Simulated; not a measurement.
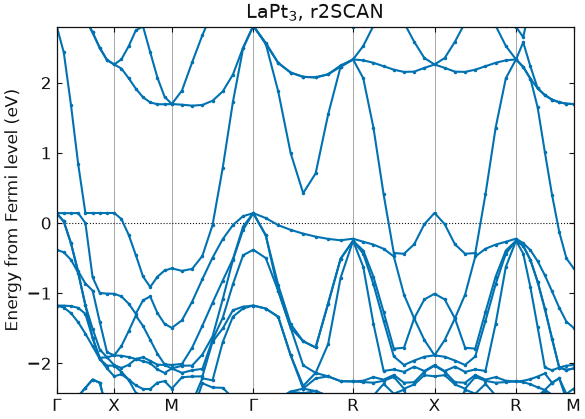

Band structure. Energies are counted from the Fermi level. The path runs straight from each named point to the next.

Which Bravais lattice do the labels of the path belong to?

A simple cubic lattice: the path Γ–X–M–Γ–R–X–R–M runs through the special points of its Brillouin zone.

The input:

```
crystal:
  lattice:
    - [4.21965, 0.0, 0.0]
    - [0.0, 4.21965, 0.0]
    - [0.0, 0.0, 4.21965]
  atoms:
    - { symbol: La, position: [0.0, 0.0, 0.0] }
    - { symbol: Pt, position: [0.0, 0.5, 0.5] }
    - { symbol: Pt, position: [0.5, 0.0, 0.5] }
    - { symbol: Pt, position: [0.5, 0.5, 0.0] }
  symmetry: { tolerance: 0.0003 }
kpoints:
  mp_grid: { grid: [8, 8, 8], shift: [0, 0, 0] }
  band_path:
    path:
      - [0.0, 0.0, 0.0]
      - [0.0, 0.5, 0.0]
      - [0.5, 0.5, 0.0]
      - [0.0, 0.0, 0.0]
      - [0.5, 0.5, 0.5]
      - [0.0, 0.5, 0.0]
      - [0.5, 0.5, 0.5]
      - [0.5, 0.5, 0.0]
    npoints: 8
magnetization:
  spin_polarized: false
scf:
  occupations: { method: fermi_dirac }
  lower_state_search: "off"
  max_iter: 200
hamiltonian:
  pseudopotentials: { kind: paw }
  xc: r2scan
basis:
  ecutwfc: 500
  fft_grid_basis: typed
output:
  forces: true
  stress: true
  eigenvalues: true
  bader: true
  populations: true
  elf: true
  write_potential: true
  volumetric_format: npy
  dos:
    e_range: [-12, 8]
    de: 0.05
    projected: { site_lists: { La: [La], Pt: [Pt] } }
checkpoint:
  read: saved_state
```

Does this material conduct, going by its bands?

A metal: 4 bands cross the Fermi level along this path.

Which levels at M lie nearest to the Fermi level?

At M the nearest levels lie 0.65 eV below and 1.70 eV above the Fermi level.

On which lines of the path do bands cross the Fermi level?

Bands cross the Fermi level on every line of the path.

The structure was built from a prototype or by substitution, so it need not be a known phase. Spin-orbit coupling is left out, which matters for Pt.

Cost: the run behind this (4 atoms in its input) needed 22 s on one thread (processor not recorded). The program was a development build.
